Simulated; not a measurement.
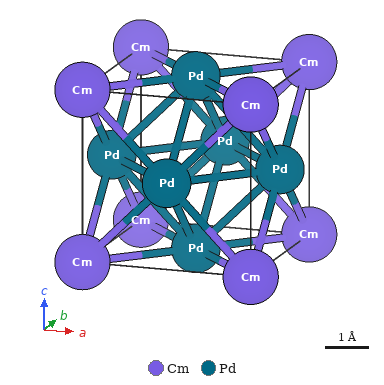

This ball-and-stick model is shown slightly off an axis. The frame is the conventional unit cell; atoms at its boundary are shown with their periodic copies.

Size of the cell: a = 4.18 Å, b = 4.18 Å, c = 4.18 Å, α = 90.00°, β = 90.00°, γ = 90.00°.

The bonds drawn are Cm–Pd up to 3.31 Å, Pd–Pd up to 3.31 Å (cut-off distances).

What is the formula unit?

CmPd$_{3}$. The cell holds 1 Cm, 3 Pd, counting shared atoms by their share.

What space-group symmetry does the structure have?

Pm-3m (No. 221), with Cm on 1a and Pd on 3c.

Which textbook structure type do you recognise?

Cu₃Au (L1₂) type.

Does the bonding give isolated units, chains, sheets or a framework?

The bonds build a three-dimensional framework.

The initial geometry was a structure type known for this compound. It was relaxed at fixed volume with DFT PBE+U, scalar-relativistic, plane waves, PAW.

A run of the PBE+U fixed-volume relaxation behind this (8 atoms in its input) took 85 s of wall time on 2 threads (processor not recorded). Launch command: `dft run input.yaml --threads 2 --pin off --max-ram 2662MiB --backend cpu --events-out ev --progress --plain --runs-dir out`. The program was a development build.
